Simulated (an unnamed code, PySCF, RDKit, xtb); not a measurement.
# Which structure has the formula C2H3Zn?, part 2 of 2

Given the formula C2H3Zn (odd number of electrons) and nothing else, which arrangement of the atoms is the most stable in the gas at 600 K, and what are its properties?

xtb, the unnamed code and PySCF; isolated molecules. The steps go on from the part before.

### Step 12. Putting it together

Energies in kcal/mol from c371; G adds the thermal terms to the CCSD(T)/def2-SVP + MP2/def2-TZVPP - MP2/def2-SVP energy. The columns left of the relaxed level are at the tight-binding geometries.

```
label      SMILES     spin  GFN2-xTB  HF/STO-3G  r2SCAN-D4/def2-SVP  PBE0-D3(BJ)/def2-SVP  HF/def2-SVP  MP2/def2-SVP  CCSD(T)/def2-SVP + MP2/def2-TZVPP - MP2/def2-SVP     G  share at equilibrium     T1
 c371  C=[CH][Zn]  doublet       0.0        0.0                 0.0                   0.0          0.0           0.0                                               0.0   0.0               100.0 %  0.024
 c384  C=[C][ZnH]  doublet      23.5       40.6                14.5                  20.4         16.1          23.3                                              21.5  16.5               < 0.1 %  0.028
```

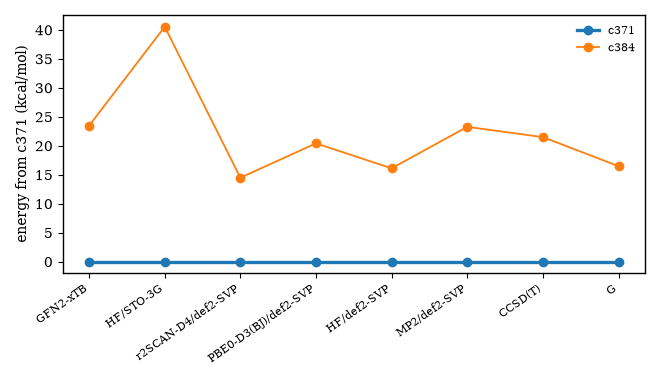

The finalists at each level, measured from c371.

Lowest found: c371, `C=[CH][Zn]`, a doublet of point group Cs. Bond lengths: C1–C2 1.336 Å, C2–Zn3 2.005 Å, C1–H4 1.098 Å, C1–H5 1.099 Å, C2–H6 1.100 Å. Angles: C1–C2–Zn3 123.1°, C1–C2–H6 118.4°, Zn3–C2–H6 118.5°, C2–C1–H4 122.7°, C2–C1–H5 122.4°, H4–C1–H5 114.9°.

```xyz
6

C     0.4989   -0.9344    0.0728
C     0.5169    0.3443    0.4599
Zn    2.2114    1.3754    0.7548
H     1.4144   -1.5114   -0.1111
H    -0.4372   -1.4887   -0.0856
H    -0.4441    0.8547    0.6242
```

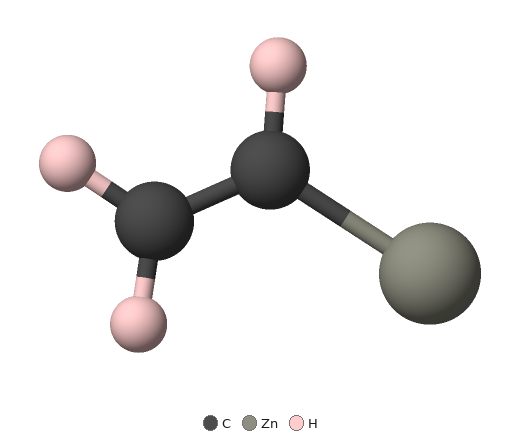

The lowest structure found, seen from a chosen angle (carbon dark grey, zinc grey, hydrogen pink).

### Step 13. Density, orbitals and dipole (PBE0/def2-TZVPD)

Contents of input.yaml:

```yaml
crystal:
  periodic: [false, false, false]
  atoms:
    - {symbol: C, position_ang: [0.498887, -0.934425, 0.072837]}
    - {symbol: C, position_ang: [0.516930, 0.344258, 0.459883]}
    - {symbol: Zn, position_ang: [2.211420, 1.375412, 0.754834]}
    - {symbol: H, position_ang: [1.414383, -1.511388, -0.111086]}
    - {symbol: H, position_ang: [-0.437203, -1.488680, -0.085645]}
    - {symbol: H, position_ang: [-0.444107, 0.854652, 0.624166]}
basis:
  gaussian:
    orbitals: def2-TZVPD
magnetization:
  spin_polarized: true
  initial_magnetization: 1
hamiltonian:
  xc: {name: PBE0}
output: {forces: true, orbitals: {seedname: orbitals}}
```

On the command line:

```bash
$ dft run input.yaml --threads 1 --pin off --max-ram 2610MiB --events-out events.jsonl --progress --plain --runs-dir runs
```

Output, shortened:

```text
Warning: RAYON_NUM_THREADS=1 ignored (pool sized by the plan → 1); use --threads N
Functional definition: PBE0
  name "PBE0"
[...]
1038 factors; their error is unknown
[...]
mean field -50531.89699879 eV, -1857.0129629555 hartree, gradient 4.9e-5 eV, S^2 0.756547; 0 other end points of the search recorded, 0 dependent functions left out
[...]
reference -50531.89703312 eV, -1857.0129642171 hartree; 23, 22 occupied and 129, 130 virtual orbitals, 1038 factors
Total energy: -50531.89703312 eV, -1857.0129642171 hartree
Atom 0 at     0.498887    -0.934425     0.072837 Å, force     0.052503     0.057975     0.016875 eV/Å
Atom 1 at     0.516930     0.344258     0.459883 Å, force    -0.260902    -0.212649    -0.061683 eV/Å
Atom 2 at     2.211420     1.375412     0.754834 Å, force    -0.054012    -0.050838    -0.014741 eV/Å
Atom 3 at     1.414383    -1.511388    -0.111086 Å, force    -0.277303     0.187215     0.059364 eV/Å
Atom 4 at    -0.437203    -1.488680    -0.085645 Å, force     0.257212     0.180746     0.052394 eV/Å
Atom 5 at    -0.444107     0.854652     0.624166 Å, force     0.282503    -0.162450    -0.052209 eV/Å
Dipole moment:    -0.019552     0.006099     0.002026 e Å
```

Run time: 11 s. Hardware: 1 thread of Arm Neoverse V2, shared host.

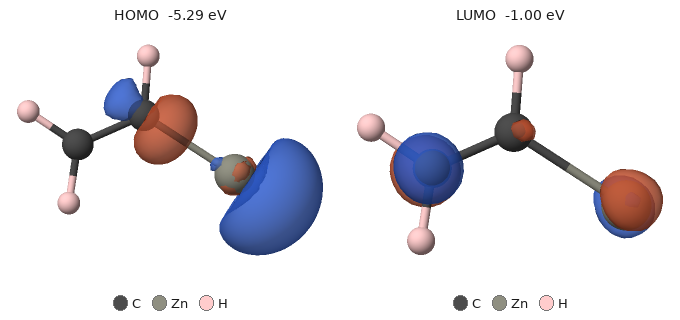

Frontier orbitals of this run (spin up), surfaces at ±0.2 Å^-3/2.

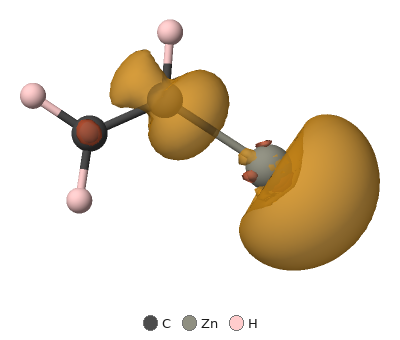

Spin density, surfaces at ±0.03 e/Å³.

### Step 14. Frequencies after a tight-binding relaxation (GFN2-xTB)

Contents of start.xyz:

```xyz
6
c371
C      0.498887    -0.934425     0.072837
C      0.516930     0.344258     0.459883
Zn     2.211420     1.375412     0.754834
H      1.414383    -1.511388    -0.111086
H     -0.437203    -1.488680    -0.085645
H     -0.444107     0.854652     0.624166
```

On the command line:

```bash
$ xtb start.xyz --gfn 2 --ohess tight --uhf 1
```

Output, shortened:

```text
* xtb version 6.7.1
[...]
          :  # basis functions                  15          :
[...]
          :  # electrons                        13          :
[...]
          :  Hamiltonian                  GFN2-xTB          :
[...]
          :  net charge                          0          :
          :  unpaired electrons                  1          :
[...]
   *** convergence criteria satisfied after 11 iterations ***
[...]
   *** GEOMETRY OPTIMIZATION CONVERGED AFTER 11 ITERATIONS ***
[...]
   *** convergence criteria satisfied after 3 iterations ***
[...]
         ::                     SUMMARY                     ::
         :::::::::::::::::::::::::::::::::::::::::::::::::::::
         :: total energy              -6.248438739444 Eh    ::
         :: gradient norm              0.000012833720 Eh/a0 ::
         :: HOMO-LUMO gap              2.584882390010 eV    ::
         ::.................................................::
         :: SCC energy                -6.355208176509 Eh    ::
         :: -> isotropic ES            0.014106746668 Eh    ::
         :: -> anisotropic ES          0.002284715035 Eh    ::
         :: -> anisotropic XC          0.006174163999 Eh    ::
         :: -> dispersion             -0.003043374693 Eh    ::
         :: repulsion energy           0.106769437065 Eh    ::
         :: add. restraining           0.000000000000 Eh    ::
         :: total charge              -0.000000000000 e     ::
         :::::::::::::::::::::::::::::::::::::::::::::::::::::
[...]
         7        1.0000           -0.2834735              -7.7137 (HOMO)
         8                         -0.1884808              -5.1288 (LUMO)
[...]
     #   Z          covCN         q      C6AA      α(0)
     1   6          2.837    -0.075    29.856     8.954
     2   6          2.665    -0.155    31.978     9.253
     3  30          0.765     0.169   316.999    42.525
     4   1          0.925     0.018     2.769     2.602
     5   1          0.925     0.018     2.766     2.601
     6   1          0.925     0.026     2.650     2.546
[...]
          | TOTAL ENERGY               -6.248438739444 Eh   |
          | TOTAL ENTHALPY             -6.204992811404 Eh   |
          | TOTAL FREE ENERGY          -6.238448574176 Eh   |
          | GRADIENT NORM               0.000012839409 Eh/α |
[...]
```

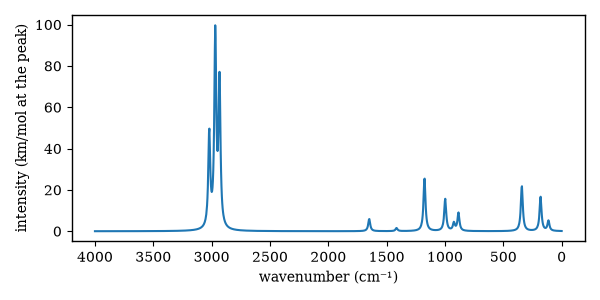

Harmonic infrared spectrum, unscaled, lines broadened by 10 cm⁻¹.

### Step 15. Electronic excitations (TD-CAM-B3LYP/def2-SVPD)

Contents of input.py:

```python
# C=[CH][Zn]
from pyscf import gto, dft, tdscf

mol = gto.M(
    atom=[
    ('C', (0.498887, -0.934425, 0.072837)),
    ('C', (0.516930, 0.344258, 0.459883)),
    ('Zn', (2.211420, 1.375412, 0.754834)),
    ('H', (1.414383, -1.511388, -0.111086)),
    ('H', (-0.437203, -1.488680, -0.085645)),
    ('H', (-0.444107, 0.854652, 0.624166)),
],
    spin=1,
    verbose=3,
    basis='def2-svpd',
    max_memory=1860,
    charge=0,
)

mf = dft.UKS(mol, xc='cam-b3lyp')
mf = mf.density_fit(auxbasis='def2-universal-jkfit')
mf.grids.level = 2
mf.max_cycle = 100
mf.kernel()
if not mf.converged:
    mf = mf.newton().run(mf.mo_coeff, mf.mo_occ)

energy = mf.e_tot
print(f'total energy: {energy:.8f} hartree')

td = mf.TDA()
td.nstates = 5
td.kernel()
td.analyze()
roots = td.e * 27.211386
osc = td.oscillator_strength()
print('state   eV      nm      f')
for i, (w, f) in enumerate(zip(roots, osc), 1):
    print('%3d %9.4f %8.1f %9.5f' % (i, w, 1239.842 / w, f))
```

On the command line:

```bash
$ OMP_NUM_THREADS=1 python input.py
```

Output:

```text
WARN: HOMO -0.144854000096093 >= LUMO -0.144854000096089

converged SCF energy = -1857.08905969392  <S^2> = 0.75695116  2S+1 = 2.0069391
total energy: -1857.08905969 hartree
Excitation energies (eV)
[2.9442297  3.13908397 4.12613356 4.15670339 4.30547501]

** Excitation energies and oscillator strengths **
state   eV      nm      f
  1    2.9442    421.1   0.04798
  2    3.1391    395.0   0.07933
  3    4.1261    300.5   0.00878
  4    4.1567    298.3   0.01540
  5    4.3055    288.0   0.06365
```

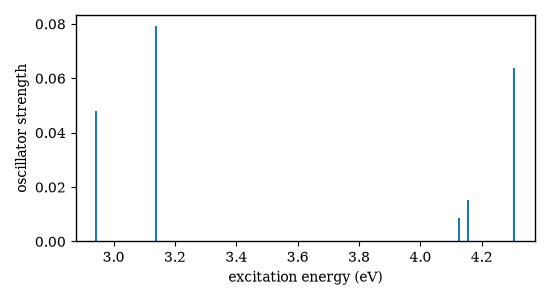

Vertical excitations as sticks.

The roots found:

```
excited state  energy (eV)  strength
            1        2.944    0.0480
            2        3.139    0.0793
            3        4.126    0.0088
            4        4.157    0.0154
            5        4.305    0.0636
```

### Step 16. The cation at the same geometry (PBE0/def2-TZVPD)

input.yaml: that of step 13 with these lines changed.

```diff
@@ -12,7 +12,4 @@
     orbitals: def2-TZVPD
-magnetization:
-  spin_polarized: true
-  initial_magnetization: 1
+total_charge: 1
 hamiltonian:
   xc: {name: PBE0}
-output: {forces: true, orbitals: {seedname: orbitals}}
```

On the command line:

```bash
$ dft run input.yaml --threads 1 --pin off --max-ram 2610MiB --events-out events.jsonl --progress --plain --runs-dir runs
```

Output:

```text
Warning: RAYON_NUM_THREADS=1 ignored (pool sized by the plan → 1); use --threads N
[... 2 set-up lines as earlier in the session ...]
  parameter a = 0.25
  parameter kappa = 0.804
  parameter beta = 0.06672455060314922
  exchange = (1 - a)*pbe_x(kappa = kappa, mu = beta*pi^2/3) + a*exact_x
  correlation = pbe_c(beta = beta)
1038 factors; their error is unknown
mean field evaluation 1: about -50503.7400 eV, gradient 9.2e1 eV
mean field evaluation 2: about -50312.2502 eV, gradient 2.2e2 eV
mean field evaluation 4: about -50523.8017 eV, gradient 1.4e1 eV
mean field evaluation 8: about -50524.4326 eV, gradient 2.7e-1 eV
mean field evaluation 16: about -50524.5244 eV, gradient 4.3e-5 eV
mean field -50524.52439177 eV, -1856.7420246450 hartree, gradient 4.3e-5 eV, S^2 0.000000; 0 other end points of the search recorded, 0 dependent functions left out
reference -50524.52442313 eV, -1856.7420257972 hartree; 22, 22 occupied and 130, 130 virtual orbitals, 1038 factors
Total energy: -50524.52442313 eV, -1856.7420257972 hartree
```

It took 4.2 s on 1 thread of Arm Neoverse V2, shared host.

Difference from the parent: 7.37 eV. Only this spin of the product was run; a higher spin can lie lower.

### Step 17. The anion at the same geometry (PBE0/def2-TZVPD)

input.yaml: that of step 16 with these lines changed.

```diff
@@ -12,4 +12,6 @@
     orbitals: def2-TZVPD
-total_charge: 1
+total_charge: -1
+scf:
+  lower_state_search: "off"
 hamiltonian:
-  xc: {name: PBE0}
+  xc: pbe0
```

On the command line:

```bash
$ dft run input.yaml --threads 1 --pin off --max-ram 2610MiB --events-out events.jsonl --progress --plain --runs-dir runs
```

Output, shortened:

```text
Warning: RAYON_NUM_THREADS=1 ignored (pool sized by the plan → 1); use --threads N
[... 2 set-up lines as earlier in the session ...]
[...]
1038 factors; their error is unknown
[...]
mean field -50532.60003706 eV, -1857.0387991353 hartree, gradient 1.2e-6 eV, S^2 0.000000; 0 other end points of the search recorded, 0 dependent functions left out
reference -50532.60009486 eV, -1857.0388012596 hartree; 23, 23 occupied and 129, 129 virtual orbitals, 1038 factors
Total energy: -50532.60009486 eV, -1857.0388012596 hartree
Checks for a lower state left out: stability, starts, cluster_reference, orbital_swaps, neighbouring_geometries, increment
```

It took 2.9 s on 1 thread of Arm Neoverse V2, shared host.

Parent less the species with the added electron: 0.70 eV.

### Step 18. The quartet at the same geometry (PBE0/def2-TZVPD)

Contents of input.yaml:

```yaml
crystal:
  periodic: [false, false, false]
  atoms:
    - symbol: C
      position_ang: [0.498887, -0.934425, 0.072837]
    - symbol: C
      position_ang: [0.516930, 0.344258, 0.459883]
    - symbol: Zn
      position_ang: [2.211420, 1.375412, 0.754834]
    - symbol: H
      position_ang: [1.414383, -1.511388, -0.111086]
    - symbol: H
      position_ang: [-0.437203, -1.488680, -0.085645]
    - symbol: H
      position_ang: [-0.444107, 0.854652, 0.624166]
basis:
  gaussian:
    orbitals: def2-TZVPD
magnetization:
  spin_polarized: true
  initial_magnetization: 3
hamiltonian:
  xc: pbe0
```

On the command line:

```bash
$ dft run input.yaml --threads 1 --pin off --max-ram 2610MiB --events-out events.jsonl --progress --plain --runs-dir runs
```

Output, shortened:

```text
Warning: RAYON_NUM_THREADS=1 ignored (pool sized by the plan → 1); use --threads N
[... 7 set-up lines as earlier in the session ...]
1038 factors; their error is unknown
mean field evaluation 1: about -50511.5285 eV, gradient 6.0e1 eV
mean field evaluation 2: about -50425.6377 eV, gradient 1.4e2 eV
mean field evaluation 4: about -50522.1218 eV, gradient 2.5e1 eV
mean field evaluation 8: about -50527.8402 eV, gradient 1.0e0 eV
mean field evaluation 16: about -50527.9416 eV, gradient 4.3e-3 eV
mean field -50527.94164086 eV, -1856.8676062325 hartree, gradient 5.6e-5 eV, S^2 3.762524; 2 other end points of the search recorded, 0 dependent functions left out
reference -50527.94167695 eV, -1856.8676075590 hartree; 24, 21 occupied and 128, 131 virtual orbitals, 1038 factors
Total energy: -50527.94167695 eV, -1856.8676075590 hartree
```

Wall time 10 s (1 thread of Arm Neoverse V2, shared host).

It lies 3.96 eV above the doublet.

### Step 19. Stability of the SCF solution (PBE0/def2-SVP)

Contents of calc.py:

```python
# C=[CH][Zn]
from pyscf import gto, dft

system = gto.M(
    atom='''
C    0.498887  -0.934425   0.072837
C    0.516930   0.344258   0.459883
Zn   2.211420   1.375412   0.754834
H    1.414383  -1.511388  -0.111086
H   -0.437203  -1.488680  -0.085645
H   -0.444107   0.854652   0.624166
''',
    max_memory=1860,
    charge=0,
    spin=1,
    verbose=3,
    basis='def2-svp',
)

mf = dft.UKS(system)
mf.xc = 'pbe0'
mf = mf.density_fit(auxbasis='def2-universal-jkfit')
mf.grids.level = 3
mf.max_cycle = 100
mf.kernel()
if not mf.converged:
    mf = mf.newton().run(mf.mo_coeff, mf.mo_occ)

energy = mf.e_tot
print(f'total energy: {energy:.8f} hartree')
mo_i, mo_e, stable_i, stable_e = mf.stability(internal=True, external=True, return_status=True)
print('stable: internal', stable_i, 'external', stable_e)
```

On the command line:

```bash
$ OMP_NUM_THREADS=1 python calc.py
```

Output:

```text
WARN: HOMO -0.144970346948932 >= LUMO -0.144970346948917

converged SCF energy = -1856.66756408444  <S^2> = 0.75605625  2S+1 = 2.0060471
total energy: -1856.66756408 hartree
<class 'pyscf.df.df_jk.DFUKS'> wavefunction is stable in the internal stability analysis
<class 'pyscf.df.df_jk.DFUKS'> wavefunction is stable in the real -> complex stability analysis
<class 'pyscf.df.df_jk.DFUKS'> wavefunction has an UHF/UKS -> GHF/GKS instability
stable: internal True external False
```

The stability test raises a flag; for an open shell a flag towards a general spinor solution can be the free rotation of the spin.

### Step 20. Results

What follows sums up all 2 parts.

```
                                                       quantity                                                                    value
                                         lowest structure found                                                  C=[CH][Zn], doublet, Cs
                                                  next finalist                           C=[C][ZnH], doublet, 16.5 kcal/mol higher in G
                      share at equilibrium, among the finalists                                                                  100.0 %
                                                         funnel  23 starts, 11 minima at GFN2-xTB, 5 screening runs, 3 relaxed, 2 ranked
harmonic wavenumbers, lowest and highest (PBE0-D3(BJ)/def2-SVP)                                                        199 and 3193 cm⁻¹
                            rotational constants, same geometry                                               1.779, 0.1321, 0.1229 cm⁻¹
                                dipole moment (PBE0/def2-TZVPD)                                                                   0.10 D
           HOMO energy (highest over α and β) (PBE0/def2-TZVPD)                                                                 -5.29 eV
            LUMO energy (lowest over α and β) (PBE0/def2-TZVPD)                                                                 -2.30 eV
                     lowest excitation (TD-CAM-B3LYP/def2-SVPD)                                                      2.94 eV (f = 0.048)
                   strongest of the states computed, same level                                                      3.14 eV (f = 0.079)
             vertical ionisation energy (to the singlet cation)                                                                  7.37 eV
                                     vertical electron affinity                                                                  0.70 eV
                                  vertical quartet less doublet                                                                 +3.96 eV
```

In words: `C=[CH][Zn]` comes out lowest. The margin of 16.5 kcal/mol over the next finalist is beyond the usual error of the last level; it says nothing of structures that weren't ranked. GFN2-xTB, HF/STO-3G, r2SCAN-D4/def2-SVP, PBE0-D3(BJ)/def2-SVP, HF/def2-SVP and MP2/def2-SVP already put its bonding pattern lowest among the structures in one piece. The stability test raises a flag; for an open shell a flag towards a general spinor solution can be the free rotation of the spin. Lowest found is not proven lowest: the search is finite, and each finalist counts with one conformer. Patterns outside the rules of the enumeration were met only by chance.
